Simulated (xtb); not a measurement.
## Energy and gradient calculation of C$_{2}$H$_{2}$ClGaO$_{2}$

The run: energy and gradient calculation of C$_{2}$H$_{2}$ClGaO$_{2}$, multiplicity 3, SMILES C#C[O][Ga]([OH])[Cl]. Method and program: GFN1-xTB (xtb 6.7.1).

The geometry is that of the parent species in another charge or spin state. The geometry comes from this level: GFN2-xTB.

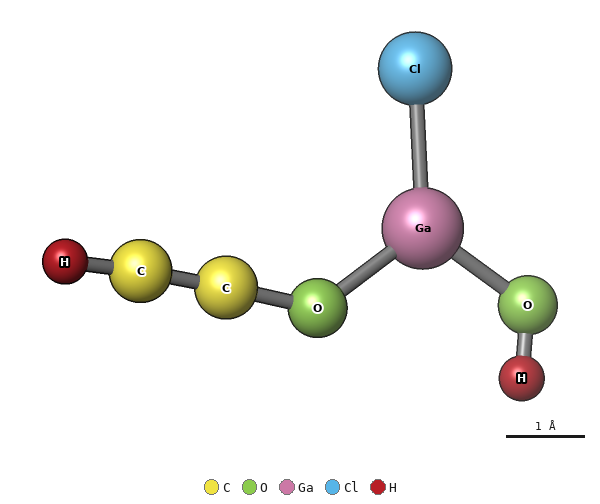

*The input geometry (ball-and-stick view, seen at a tilt). Sticks mark near contacts.*

Bond lengths as drawn: Cl–Ga 2.08 Å, C–C 1.20 Å, C–H 1.05 Å, C–O 1.29 Å, Ga–O 1.74 to 1.81 Å and H–O 0.96 Å.

## Input file (coord)
```
$coord angs
     1.3887700    -1.2258700     1.8572200  C
     0.8516800    -0.8493200     0.8527200  C
     0.2991100    -0.4686400    -0.2437900  O
    -0.8321600     0.8859200    -0.6555500  Ga
    -1.2214800     0.8445500    -2.3530400  O
    -1.5377900     2.2626600     0.7361600  Cl
     1.8798500    -1.6050400     2.6992900  H
    -0.8279800     0.1557400    -2.8930000  H
$end
```

Machine: 1 thread of AMD EPYC (Zen 5), 450 GiB of memory available, shared host.

Command:
```bash
xtb --json --grad --uhf 2 --gfn 1 -- coord > coord.out 2> xtb.err
```

## Output
```
* xtb version 6.7.1
   ID    Z sym.   atoms
    1    6 C      1, 2
    2    8 O      3, 5
    3   31 Ga     4
    4   17 Cl     6
    5    1 H      7, 8

           -------------------------------------------------
          |                Calculation Setup                |
           -------------------------------------------------

          program call               : xtb --json --grad --uhf 2 --gfn 1 -- coord
          coordinate file            : coord
          omp threads                :                     1

           -------------------------------------------------
          |                 G F N 1 - x T B                 |
           -------------------------------------------------

      * Hamiltonian:
        H0-scaling (s, p, d)           1.850000    2.250000    2.000000
        zeta-weighting                 0.000000
      * Dispersion:
        s8                             2.400000
        a1                             0.630000
        a2                             5.000000
        s9                             0.000000
      * Repulsion:
        kExp                           1.500000
        rExp                           1.000000
      * Coulomb:
        alpha                          2.000000
        third order                    atomic
        anisotropic                    false
      * Halogen bond correction:
        rad-scale                      1.300000
        damping                        0.440000

          ...................................................
          :                      SETUP                      :
          :.................................................:
          :  # basis functions                  40          :
          :  # atomic orbitals                  38          :
          :  # shells                           18          :
          :  # electrons                        32          :
          :  # halogen bonds                     2          :
          :  max. iterations                   250          :
          :  Hamiltonian                  GFN1-xTB          :
          :  restarted?                      false          :
          :  GBSA solvation                  false          :
          :  PC potential                    false          :
          :  electronic temp.          300.0000000     K    :
          :  accuracy                    1.0000000          :
          :  -> integral cutoff          0.2500000E+02      :
          :  -> integral neglect         0.1000000E-07      :
          :  -> SCF convergence          0.1000000E-05 Eh   :
          :  -> wf. convergence          0.2000000E-04 e    :
          :  Broyden damping             0.4000000          :
          :  net charge                          0          :
          :  unpaired electrons                  2          :
          ...................................................

 iter      E             dE          RMSdq      gap      omega  full diag
   1    -20.1744858 -0.201745E+02  0.757E+00    2.55       0.0  T
   2    -19.9945975  0.179888E+00  0.763E+00    0.27       1.0  T
   3    -20.2632347 -0.268637E+00  0.347E+00    1.83       1.0  T
   4    -20.3051498 -0.419151E-01  0.947E-01    0.94       1.0  T
   5    -20.2776003  0.275495E-01  0.172E+00    0.82       1.0  T
   6    -20.3067103 -0.291099E-01  0.620E-01    0.89       1.0  T
   7    -20.3085377 -0.182746E-02  0.358E-01    0.88       1.0  T
   8    -20.3096309 -0.109320E-02  0.126E-01    0.86       1.0  T
   9    -20.3096530 -0.220528E-04  0.995E-02    0.86       1.0  T
  10    -20.3097245 -0.714942E-04  0.473E-02    0.85       1.0  T
  11    -20.3097367 -0.122060E-04  0.364E-02    0.86       1.0  T
  12    -20.3097511 -0.143859E-04  0.603E-03    0.85       5.9  T
  13    -20.3097514 -0.379167E-06  0.121E-03    0.85      29.2  T
  14    -20.3097515 -0.141700E-07  0.388E-05    0.85     911.3  T
  15    -20.3097515  0.509566E-10  0.760E-05    0.85     464.9  T

   *** convergence criteria satisfied after 15 iterations ***

         #    Occupation            Energy/Eh            Energy/eV
      -------------------------------------------------------------
         1        2.0000           -0.8982162             -24.4417
       ...           ...                  ...                  ...
        11        2.0000           -0.4834574             -13.1555
        12        2.0000           -0.4795687             -13.0497
        13        1.9991           -0.4662061             -12.6861
        14        1.9990           -0.4661389             -12.6843
        15        1.6754           -0.4602433             -12.5239
        16        1.3265           -0.4588596             -12.4862
        17        1.0000           -0.2274671              -6.1897 (HOMO)
        18                         -0.1961319              -5.3370 (LUMO)
        19                         -0.1824240              -4.9640
        20                         -0.1181677              -3.2155
        21                         -0.0928412              -2.5263
        22                         -0.0920296              -2.5043
       ...                                ...                  ...
        38                          1.5077667              41.0284
      -------------------------------------------------------------
                  HL-Gap            0.0313352 Eh            0.8527 eV
             Fermi-level           -0.3356734 Eh           -9.1341 eV

 transition dipole moment (au) for excitation:          16          17
     X       Y       Z
   0.6842  -0.6901   0.6434  total (au/Debye):    1.165   2.962
 dE (eV)             :    6.297
 oscillator strength :  0.29633E+00

 SCC (total)                   0 d,  0 h,  0 min,  0.011 sec
 SCC setup                      ...        0 min,  0.000 sec (  0.744%)
 Dispersion                     ...        0 min,  0.000 sec (  0.339%)
 classical contributions        ...        0 min,  0.000 sec (  0.184%)
 integral evaluation            ...        0 min,  0.002 sec ( 15.433%)
 iterations                     ...        0 min,  0.003 sec ( 31.052%)
 molecular gradient             ...        0 min,  0.003 sec ( 26.225%)
 printout                       ...        0 min,  0.003 sec ( 25.889%)

         :::::::::::::::::::::::::::::::::::::::::::::::::::::
         ::                     SUMMARY                     ::
         :::::::::::::::::::::::::::::::::::::::::::::::::::::
         :: total energy             -20.114384325950 Eh    ::
         :: gradient norm              0.259818242796 Eh/a0 ::
         :: HOMO-LUMO gap              0.852675210416 eV    ::
         ::.................................................::
         :: SCC energy               -20.309751460752 Eh    ::
         :: -> electrostatic           0.077745811539 Eh    ::
         :: repulsion energy           0.197968428488 Eh    ::
         :: dispersion energy         -0.002601293686 Eh    ::
         :: halogen bond corr.         0.000000000000 Eh    ::
         :: add. restraining           0.000000000000 Eh    ::
         :: total charge              -0.000000000000 e     ::
         :::::::::::::::::::::::::::::::::::::::::::::::::::::

           -------------------------------------------------
          |                Property Printout                |
           -------------------------------------------------

    * Orbital Energies and Occupations

         #    Occupation            Energy/Eh            Energy/eV
      -------------------------------------------------------------
         1        2.0000           -0.8982162             -24.4417
       ...           ...                  ...                  ...
         5        2.0000           -0.6494997             -17.6738
         6        2.0000           -0.6113196             -16.6349
         7        2.0000           -0.6049277             -16.4609
         8        2.0000           -0.5842688             -15.8988
         9        2.0000           -0.5687288             -15.4759
        10        2.0000           -0.5080240             -13.8240
        11        2.0000           -0.4834574             -13.1555
        12        2.0000           -0.4795687             -13.0497
        13        1.9991           -0.4662061             -12.6861
        14        1.9990           -0.4661389             -12.6843
        15        1.6754           -0.4602433             -12.5239
        16        1.3265           -0.4588596             -12.4862
        17        1.0000           -0.2274671              -6.1897 (HOMO)
        18                         -0.1961319              -5.3370 (LUMO)
        19                         -0.1824240              -4.9640
        20                         -0.1181677              -3.2155
        21                         -0.0928412              -2.5263
        22                         -0.0920296              -2.5043
        23                         -0.0412334              -1.1220
        24                         -0.0366508              -0.9973
        25                         -0.0329331              -0.8962
        26                         -0.0142473              -0.3877
        27                         -0.0081849              -0.2227
        28                         -0.0060323              -0.1641
       ...                                ...                  ...
        38                          1.5077667              41.0284
      -------------------------------------------------------------
                  HL-Gap            0.0313352 Eh            0.8527 eV
             Fermi-level           -0.3356734 Eh           -9.1341 eV

  Mulliken/CM5 charges         n(s)   n(p)   n(d)
     1C    -0.13428 -0.18595   1.084  3.050  0.000
     2C     0.31037  0.33870   0.999  2.690  0.000
     3O    -0.36368 -0.43094   1.698  4.665  0.000
     4Ga    0.49687  0.55168   1.200  0.900  0.403
     5O    -0.60110 -0.80863   1.666  4.935  0.000
     6Cl   -0.12400 -0.11334   1.894  5.187  0.043
     7H     0.09103  0.14736   0.909  0.000  0.000
     8H     0.32479  0.50112   0.675  0.000  0.000

Wiberg/Mayer (AO) data.
largest (>0.10) Wiberg bond orders for each atom

 ---------------------------------------------------------------------------
     #   Z sym  total        # sym  WBO       # sym  WBO       # sym  WBO
 ---------------------------------------------------------------------------
     1   6 C    3.365 --     2 C    2.060     7 H    0.975     3 O    0.128
                             6 Cl   0.112
     2   6 C    3.713 --     1 C    2.060     3 O    1.395     4 Ga   0.120
     3   8 O    2.208 --     2 C    1.395     4 Ga   0.618     1 C    0.128
     4  31 Ga   3.038 --     6 Cl   1.113     5 O    1.057     3 O    0.618
                             2 C    0.120
     5   8 O    2.032 --     4 Ga   1.057     8 H    0.858
     6  17 Cl   1.427 --     4 Ga   1.113     1 C    0.112
     7   1 H    0.988 --     1 C    0.975
     8   1 H    0.915 --     5 O    0.858
 ---------------------------------------------------------------------------

Topologies differ in total number of bonds
Writing topology from bond orders to xtbtopo.mol

 dipole moment from electron density (au)
     X       Y       Z
   1.2327  -1.4222   0.6390  total (Debye):    5.052

           -------------------------------------------------
          | TOTAL ENERGY              -20.114384325950 Eh   |
          | GRADIENT NORM               0.259818242796 Eh/α |
          | HOMO-LUMO GAP               0.852675210416 eV   |
           -------------------------------------------------

------------------------------------------------------------------------
------------------------------------------------------------------------
 total:
 *  cpu-time:     0 d,  0 h,  0 min,  0.017 sec
 * ratio c/w:     1.000 speedup
 SCF:
 *  cpu-time:     0 d,  0 h,  0 min,  0.011 sec
 * ratio c/w:     1.000 speedup
```

## Standard error
```
normal termination of xtb
```

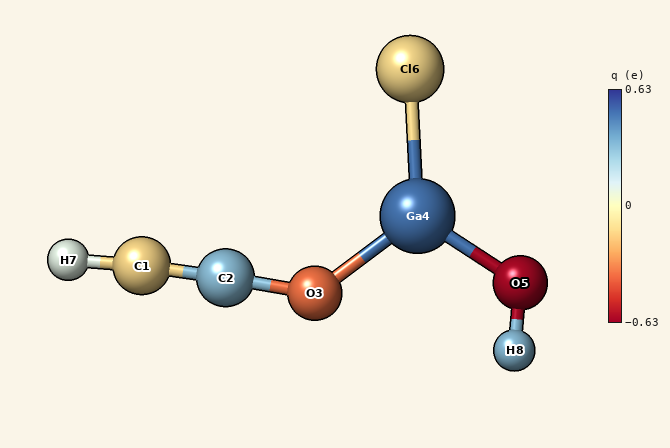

*Mulliken charges, as the colour of each atom (ball-and-stick view, seen on its broad side; atoms are numbered from 1 in the order of the input).*

By element: C −0.13 to +0.31, O −0.60 to −0.36, Ga +0.50, Cl −0.12 and H +0.09 to +0.32 e.

## Results in brief

| quantity | value |
| --- | --- |
| outcome | converged |
| electrons treated | 32 |
| total energy | −20.114384 hartree |
| dispersion energy | −0.002601 hartree |
| basis functions | 40 |
| largest force | 9.214 eV/Å |
| dipole moment | 5.05 D |
| peak memory | 0.068 GiB |
